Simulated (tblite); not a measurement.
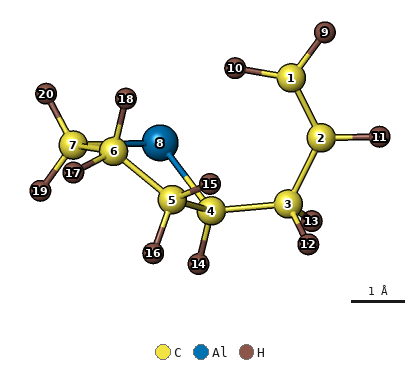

The starting structure (ball-and-stick view, seen at a tilt; atoms are numbered from 1 in the order of the input). Sticks mark near contacts.

## Geometry relaxation of C7H13Al (part 1 of 4)

The run: geometry relaxation of C7H13Al. Method and program: GFN2-xTB geometry optimisation, gas phase (tblite 0.8.0).

It belongs to a series of runs on one base structure; here: H on C replaced by allyl.

## Input
```
{"job": {"kind": "relax", "xc": "GFN2-xTB", "basis": "xTB"}, "charge": 0, "multiplicity": 1}
C      1.895700     1.137400    -0.728100
C      1.627500     0.162500    -1.580000
C      0.545100    -0.794600    -1.547300
C     -0.465900    -0.751600    -0.479000
C     -0.021800    -0.963900     0.929900
C     -0.414800    -0.007100     1.941500
C     -1.735700     0.683700     1.711100
Al    -1.424600     0.990400    -0.267900
H      2.784600     1.768800    -0.898000
H      1.297900     1.403200     0.138100
H      2.365200     0.057400    -2.403400
H      1.008400    -1.821800    -1.501700
H      0.060500    -0.764600    -2.569900
H     -1.290700    -1.478500    -0.768300
H      1.108300    -1.087400     0.975500
H     -0.374000    -2.004600     1.259000
H     -0.553400    -0.581700     2.924300
H      0.385800     0.723100     2.218700
H     -2.615400     0.045500     1.872100
H     -1.762900     1.657300     2.235500
H     -2.428800     1.643500    -1.307900
```

The first line tells a small driver script what to run in tblite; the rest is the geometry in Å.

Command:
```bash
OMP_NUM_THREADS=1 python <driver script> task.json out
```

## Output
```
step      E/eV     max force
  0    -614.14325    4.803
  1    -614.75934    0.993
  2    -614.83414    0.802
  3    -614.91962    0.625
  4    -614.95599    0.705
  5    -614.98622    0.476
  6    -615.01046    0.300
  7    -615.02337    0.255
  8    -615.03301    0.242
  9    -615.04045    0.206
 10    -615.04697    0.178
 11    -615.05170    0.143
 12    -615.05572    0.164
 13    -615.06007    0.201
 14    -615.06490    0.239
 15    -615.06942    0.191
 16    -615.07312    0.135
 17    -615.07648    0.127
 18    -615.08011    0.137
 19    -615.08398    0.166
 20    -615.08806    0.150
 21    -615.09276    0.212
 22    -615.09869    0.239
 23    -615.10577    0.193
 24    -615.11245    0.170
 25    -615.11739    0.167
 26    -615.12138    0.201
 27    -615.12567    0.209
 28    -615.13048    0.172
 29    -615.13548    0.184
 30    -615.14002    0.156
 31    -615.14376    0.194
 32    -615.14715    0.181
 33    -615.15061    0.135
 34    -615.15390    0.126
 35    -615.15678    0.129
 36    -615.15931    0.149
 37    -615.16185    0.120
 38    -615.16463    0.143
 39    -615.16716    0.134
 40    -615.16962    0.178
 41    -615.17171    0.147
 42    -615.17375    0.102
 43    -615.17557    0.119
 44    -615.17774    0.121
 45    -615.17948    0.126
 46    -615.18112    0.078
 47    -615.18278    0.095
 48    -615.18445    0.090
 49    -615.18578    0.078
 50    -615.18675    0.059
 51    -615.18763    0.066
 52    -615.18862    0.083
 53    -615.18971    0.084
 54    -615.19064    0.071
 55    -615.19126    0.046
 56    -615.19165    0.041
 57    -615.19196    0.043
 58    -615.19231    0.047
 59    -615.19270    0.041
 60    -615.19312    0.051
 61    -615.19353    0.059
 62    -615.19399    0.058
 63    -615.19464    0.064
 64    -615.19555    0.084
 65    -615.19636    0.088
 66    -615.19727    0.097
 67    -615.19844    0.081
 68    -615.20020    0.096
 69    -615.20258    0.125
 70    -615.20532    0.127
 71    -615.20797    0.152
 72    -615.21059    0.130
 73    -615.21305    0.152
 74    -615.21355    0.251
 75    -615.21611    0.115
 76    -615.21714    0.097
 77    -615.21891    0.103
 78    -615.22085    0.126
 79    -615.22469    0.150
 80    -615.22931    0.124
 81    -615.23261    0.144
 82    -615.23796    0.191
 83    -615.24080    0.311
 84    -615.23667    0.492
 85    -615.25181    0.187
 86    -615.25588    0.172
 87    -615.26213    0.130
 88    -615.26896    0.254
 89    -615.27410    0.176
 90    -615.26831    0.409
 91    -615.27936    0.145
 92    -615.28122    0.077
 93    -615.28444    0.081
 94    -615.28523    0.063
 95    -615.28647    0.077
 96    -615.28771    0.089
 97    -615.28935    0.093
 98    -615.29085    0.071
 99    -615.29184    0.058
100    -615.29252    0.055
101    -615.29297    0.048
102    -615.29337    0.040
103    -615.29372    0.042
104    -615.29395    0.038
105    -615.29415    0.033
106    -615.29434    0.027
107    -615.29454    0.032
108    -615.29476    0.040
109    -615.29501    0.048
110    -615.29531    0.041
111    -615.29562    0.040
112    -615.29598    0.040
113    -615.29644    0.043
114    -615.29705    0.056
115    -615.29786    0.062
116    -615.29887    0.070
117    -615.29998    0.078
118    -615.30108    0.080
119    -615.30224    0.090
120    -615.30378    0.117
121    -615.30622    0.160
122    -615.30251    0.461
123    -615.31216    0.192
124    -615.31592    0.122
125    -615.32385    0.459
126    -615.32998    0.149
127    -615.33475    0.205
128    -615.33726    0.681
129    -615.34939    0.165
130    -615.35576    0.195
131    -615.36502    0.598
132    -615.37469    0.228
133    -615.37983    0.204
134    -615.38667    0.456
135    -615.39135    0.165
136    -615.39401    0.117
137    -615.40033    0.175
138    -615.40339    0.216
139    -615.40692    0.136
140    -615.40904    0.110
141    -615.41097    0.087
142    -615.41310    0.095
143    -615.41453    0.105
144    -615.41590    0.096
145    -615.41774    0.068
146    -615.41978    0.091
147    -615.42160    0.101
148    -615.42335    0.089
149    -615.42476    0.096
150    -615.42599    0.102
151    -615.42703    0.106
152    -615.42811    0.078
153    -615.42903    0.071
154    -615.42981    0.063
155    -615.43053    0.067
156    -615.43141    0.076
157    -615.43258    0.075
158    -615.43394    0.068
159    -615.43527    0.072
160    -615.43640    0.072
161    -615.43750    0.074
162    -615.43879    0.083
163    -615.44025    0.090
164    -615.44181    0.087
165    -615.44317    0.073
166    -615.44407    0.052
167    -615.44452    0.045
168    -615.44488    0.039
169    -615.44529    0.047
170    -615.44579    0.049
171    -615.44616    0.042
172    -615.44636    0.033
173    -615.44649    0.026
174    -615.44665    0.025
175    -615.44684    0.027
176    -615.44700    0.032
177    -615.44710    0.030
178    -615.44718    0.023
179    -615.44727    0.017
180    -615.44736    0.018
181    -615.44744    0.019
182    -615.44750    0.018
183    -615.44757    0.018
184    -615.44765    0.017
185    -615.44773    0.016
186    -615.44779    0.019
187    -615.44785    0.019
188    -615.44790    0.016
189    -615.44795    0.011
190    -615.44799    0.013
191    -615.44803    0.014
192    -615.44805    0.013
193    -615.44807    0.012
194    -615.44810    0.009
```

## Trajectory as extended XYZ (Å, eV, eV/Å), 39 of the 195 frames kept, from step=0 to step=194
```
21
Properties=species:S:1:pos:R:3:forces:R:3 step=0 energy=-614.14325
C     1.8957    1.1374   -0.7281    0.5310   0.7320  -0.0960
C     1.6275    0.1625   -1.5800    1.6370   1.0230  -0.2600
C     0.5451   -0.7946   -1.5473    0.3260  -2.4870  -1.8590
C    -0.4659   -0.7516   -0.4790   -2.1340   1.1330  -0.6460
C    -0.0218   -0.9639    0.9299    2.2930  -4.1980  -0.4360
C    -0.4148   -0.0071    1.9415   -0.5300   0.8040   4.2960
C    -1.7357    0.6837    1.7111   -0.2100   1.6600  -1.4380
Al   -1.4246    0.9904   -0.2679   -1.1840  -0.0070  -0.0870
H     2.7846    1.7688   -0.8980   -0.6640  -0.3320   0.2280
H     1.2979    1.4032    0.1381   -0.0650  -0.1860  -0.0400
H     2.3652    0.0574   -2.4034   -0.6380  -0.1900   0.4010
H     1.0084   -1.8218   -1.5017    0.0390   0.4610  -0.2850
H     0.0605   -0.7646   -2.5699    0.1780  -0.0180   0.8110
H    -1.2907   -1.4785   -0.7683    0.8160   0.4290   0.3680
H     1.1083   -1.0874    0.9755   -0.9490   0.1750  -0.2220
H    -0.3740   -2.0046    1.2590    0.2230   1.0290  -0.3590
H    -0.5534   -0.5817    2.9243    0.4540   0.4770  -0.7840
H     0.3858    0.7231    2.2187   -0.4640  -0.2130  -0.5810
H    -2.6154    0.0455    1.8721    0.3340   0.3680   0.3970
H    -1.7629    1.6573    2.2355   -0.4500  -0.7050   0.4380
H    -2.4288    1.6435   -1.3079    0.4570   0.0470   0.1540
21
Properties=species:S:1:pos:R:3:forces:R:3 step=5 energy=-614.98622
C     1.8955    1.1623   -0.7373   -0.0130  -0.1370  -0.0720
C     1.6678    0.1695   -1.5813    0.0870   0.0250  -0.0440
C     0.5752   -0.8486   -1.5876   -0.0120  -0.0360   0.0440
C    -0.4864   -0.7012   -0.5039    0.0860  -0.1980   0.1660
C     0.0087   -1.0367    0.9346   -0.0130  -0.0440  -0.0550
C    -0.4305   -0.0193    2.0214    0.0190   0.1080   0.0330
C    -1.7197    0.7592    1.6594    0.0750  -0.0800   0.4630
Al   -1.5432    0.9644   -0.2839    0.0310  -0.2860   0.0700
H     2.7651    1.7864   -0.8752   -0.1170   0.0960   0.0580
H     1.2855    1.3791    0.1299   -0.0880  -0.0930  -0.0730
H     2.3549    0.0404   -2.4083    0.1070  -0.0170  -0.0510
H     1.0397   -1.8457   -1.5337   -0.0070   0.0990  -0.0690
H     0.0650   -0.7779   -2.5602    0.1430  -0.0720   0.0460
H    -1.2527   -1.4620   -0.7445    0.0540   0.0140  -0.0270
H     1.1031   -1.0946    0.9447   -0.1690  -0.0360  -0.0180
H    -0.3733   -2.0177    1.2420    0.0810   0.0930  -0.1680
H    -0.5406   -0.5742    2.9661   -0.0370   0.2390  -0.1660
H     0.3630    0.7167    2.1804    0.0720  -0.0690  -0.0460
H    -2.5703    0.1142    1.8963   -0.2090  -0.0370  -0.0290
H    -1.8248    1.6269    2.3087    0.0170   0.0970   0.2380
H    -2.3909    1.6757   -1.3136   -0.1070   0.3340  -0.2990
21
Properties=species:S:1:pos:R:3:forces:R:3 step=10 energy=-615.04697
C     1.8929    1.1513   -0.7441   -0.0410  -0.0370  -0.0500
C     1.6879    0.1623   -1.5950    0.0090  -0.0110   0.0170
C     0.5914   -0.8541   -1.5857   -0.0250   0.0340   0.0490
C    -0.4796   -0.7114   -0.5017   -0.0050   0.0370  -0.0200
C     0.0027   -1.0393    0.9370   -0.0640   0.1090  -0.0940
C    -0.4278   -0.0090    2.0240   -0.0520   0.0460  -0.1330
C    -1.7279    0.7742    1.7018   -0.0130  -0.0330  -0.0070
Al   -1.5881    0.9351   -0.2752   -0.0200   0.1460  -0.0160
H     2.7341    1.8129   -0.8589    0.0040   0.0680  -0.0020
H     1.2585    1.3468    0.1072   -0.1160  -0.0700  -0.0110
H     2.3780    0.0317   -2.4210    0.0470  -0.0030   0.0050
H     1.0552   -1.8471   -1.5495    0.0410  -0.0520   0.0780
H     0.0891   -0.7938   -2.5565   -0.0110   0.0110  -0.1000
H    -1.2385   -1.4745   -0.7491    0.0270  -0.0970  -0.0620
H     1.0907   -1.1030    0.9391    0.0350   0.0160   0.0500
H    -0.3687   -2.0243    1.2179   -0.0670  -0.0340   0.0840
H    -0.5398   -0.5415    2.9695    0.0450  -0.0190   0.0690
H     0.3846    0.7108    2.1614   -0.0450   0.0020  -0.0390
H    -2.5945    0.1235    1.9068    0.0710   0.0310   0.0880
H    -1.8292    1.6298    2.3795    0.0400  -0.1150  -0.0110
H    -2.3798    1.7365   -1.3533    0.1400  -0.0310   0.1050
21
Properties=species:S:1:pos:R:3:forces:R:3 step=15 energy=-615.06942
C     1.8790    1.1481   -0.7534   -0.0560   0.0540   0.0260
C     1.7008    0.1546   -1.6030   -0.0230   0.0220  -0.0220
C     0.5965   -0.8557   -1.5895    0.0610  -0.0110  -0.0500
C    -0.4910   -0.7116   -0.5162    0.0310  -0.0250  -0.0380
C    -0.0122   -1.0321    0.9253    0.0260  -0.0830   0.0690
C    -0.4337   -0.0019    2.0075    0.0550  -0.0320   0.0940
C    -1.7377    0.7713    1.7136   -0.0250   0.0280  -0.0210
Al   -1.5933    0.9519   -0.2622    0.1310  -0.1370   0.0220
H     2.7033    1.8394   -0.8485   -0.0960  -0.0550   0.0380
H     1.2076    1.3055    0.0806   -0.0070   0.0480  -0.0370
H     2.4037    0.0243   -2.4206   -0.0290  -0.0260   0.0430
H     1.0650   -1.8491   -1.5260   -0.0530   0.0290   0.0080
H     0.1079   -0.8017   -2.5730    0.0460  -0.0520   0.0570
H    -1.2175   -1.5054   -0.7741   -0.0080   0.0670  -0.0060
H     1.0781   -1.0987    0.9515   -0.0270  -0.0150  -0.0680
H    -0.3866   -2.0137    1.2265   -0.0530   0.0240  -0.0360
H    -0.5208   -0.5214    2.9670    0.0320  -0.0500  -0.0300
H     0.3793    0.7165    2.1333    0.0000   0.1070  -0.0690
H    -2.5949    0.1238    1.9449   -0.0220  -0.0690   0.0160
H    -1.8134    1.6049    2.4145   -0.0160   0.0930  -0.0030
H    -2.3291    1.7682   -1.3439    0.0340   0.0830   0.0070
21
Properties=species:S:1:pos:R:3:forces:R:3 step=20 energy=-615.08806
C     1.8395    1.1546   -0.7614   -0.0130  -0.0080   0.0020
C     1.7022    0.1550   -1.6099   -0.0030  -0.0320   0.0630
C     0.6110   -0.8626   -1.5947   -0.0530  -0.0770   0.0400
C    -0.4846   -0.7197   -0.5311   -0.0440   0.0050   0.0540
C    -0.0230   -1.0369    0.9224   -0.0010   0.0220  -0.0410
C    -0.4272    0.0053    2.0047    0.0060  -0.0010  -0.0730
C    -1.7485    0.7656    1.7288    0.0530  -0.0780   0.0260
Al   -1.5624    0.9403   -0.2514   -0.0900   0.1110   0.0450
H     2.6520    1.8556   -0.8258    0.0200   0.0600  -0.0030
H     1.1446    1.2929    0.0536   -0.0670   0.0870   0.0190
H     2.4220    0.0107   -2.4073    0.0200   0.0400   0.0090
H     1.0676   -1.8541   -1.5018    0.1070  -0.0620  -0.0420
H     0.1357   -0.8293   -2.5819   -0.0270  -0.0430  -0.0200
H    -1.2045   -1.5121   -0.8013   -0.0520   0.0190   0.0250
H     1.0659   -1.1095    0.9402   -0.0080  -0.1150   0.0250
H    -0.4265   -2.0057    1.2261    0.0400   0.0150  -0.0300
H    -0.4835   -0.5215    2.9638    0.0860   0.1100  -0.0360
H     0.3687    0.7539    2.0840    0.0010  -0.0880   0.0400
H    -2.5927    0.1072    1.9849    0.0100   0.0240  -0.0260
H    -1.8088    1.6071    2.4294   -0.0510  -0.0220  -0.1150
H    -2.2561    1.8202   -1.3171    0.0650   0.0320   0.0390
21
Properties=species:S:1:pos:R:3:forces:R:3 step=26 energy=-615.12138
C     1.7546    1.1737   -0.7662   -0.0100   0.0000  -0.0100
C     1.6945    0.1438   -1.5889   -0.0380   0.0460   0.0030
C     0.6276   -0.9043   -1.5921   -0.0160   0.0650   0.0440
C    -0.4903   -0.7312   -0.5530    0.0250  -0.0250   0.0160
C    -0.0397   -1.0506    0.9039   -0.0270  -0.0050   0.0070
C    -0.4005    0.0135    1.9756   -0.0120   0.0500  -0.0050
C    -1.7556    0.7261    1.7447   -0.0240   0.0140  -0.0590
Al   -1.5296    0.9535   -0.2171    0.0020  -0.0040  -0.2010
H     2.5476    1.9006   -0.7897    0.0150   0.0130  -0.0800
H     1.0017    1.3271   -0.0027   -0.0170   0.0190  -0.0110
H     2.4529    0.0084   -2.3530    0.0220   0.0020   0.0810
H     1.1154   -1.8832   -1.4750   -0.0340   0.0500   0.0580
H     0.1760   -0.9109   -2.5912   -0.0010   0.0190  -0.0040
H    -1.2230   -1.5083   -0.8282   -0.0490  -0.0270   0.0420
H     1.0411   -1.1934    0.9287    0.0490   0.0050   0.0140
H    -0.4890   -1.9922    1.2130   -0.0620  -0.1050   0.0540
H    -0.3673   -0.4763    2.9498   -0.0430  -0.0430   0.1010
H     0.3697    0.7893    2.0023    0.1130  -0.0310  -0.0840
H    -2.5843    0.0715    2.0460    0.0550  -0.0450  -0.0230
H    -1.8254    1.6060    2.3946    0.0410  -0.0610   0.0430
H    -2.0850    1.9540   -1.2472    0.0110   0.0620   0.0140
21
Properties=species:S:1:pos:R:3:forces:R:3 step=31 energy=-615.14376
C     1.6999    1.1999   -0.7697   -0.0390   0.0730  -0.0530
C     1.6750    0.1509   -1.5678    0.0160  -0.0020   0.0060
C     0.6264   -0.9155   -1.5806    0.0190  -0.0200   0.0060
C    -0.5013   -0.7497   -0.5542   -0.0440  -0.0020   0.0180
C    -0.0557   -1.0762    0.9054    0.0000  -0.0600   0.0300
C    -0.3792    0.0155    1.9576    0.0360  -0.0670  -0.0080
C    -1.7477    0.7012    1.7234    0.0720   0.0280   0.0150
Al   -1.5078    0.9597   -0.2482   -0.0170   0.0030   0.1930
H     2.4887    1.9322   -0.8044   -0.0350   0.0100   0.0080
H     0.9121    1.3675   -0.0443    0.0270   0.0750  -0.0010
H     2.4785    0.0104   -2.2817   -0.0140  -0.0590  -0.0130
H     1.1347   -1.8781   -1.4337   -0.0200  -0.0160   0.0220
H     0.1974   -0.9513   -2.5909    0.0010   0.0410   0.0620
H    -1.2526   -1.5134   -0.8223    0.0700  -0.0510  -0.0270
H     1.0242   -1.2492    0.9326   -0.0640  -0.0140  -0.0180
H    -0.5375   -2.0038    1.2242    0.0130   0.0360   0.0150
H    -0.3154   -0.4404    2.9536   -0.0680   0.0310  -0.0900
H     0.4057    0.7801    1.9242   -0.0440  -0.0150  -0.0140
H    -2.5507    0.0319    2.0612    0.0410  -0.0360  -0.1350
H    -1.8230    1.5772    2.3768    0.0320   0.0330   0.0130
H    -1.9804    2.0681   -1.2068    0.0180   0.0110  -0.0300
```

Time and hardware: the GFN2-xTB geometry optimisation behind this (21 atoms in its input) took 1.4 s (wall time) on one thread of Arm Neoverse V2, with a peak memory of 0.18 GiB. The host was shared with other jobs, which can slow a run.
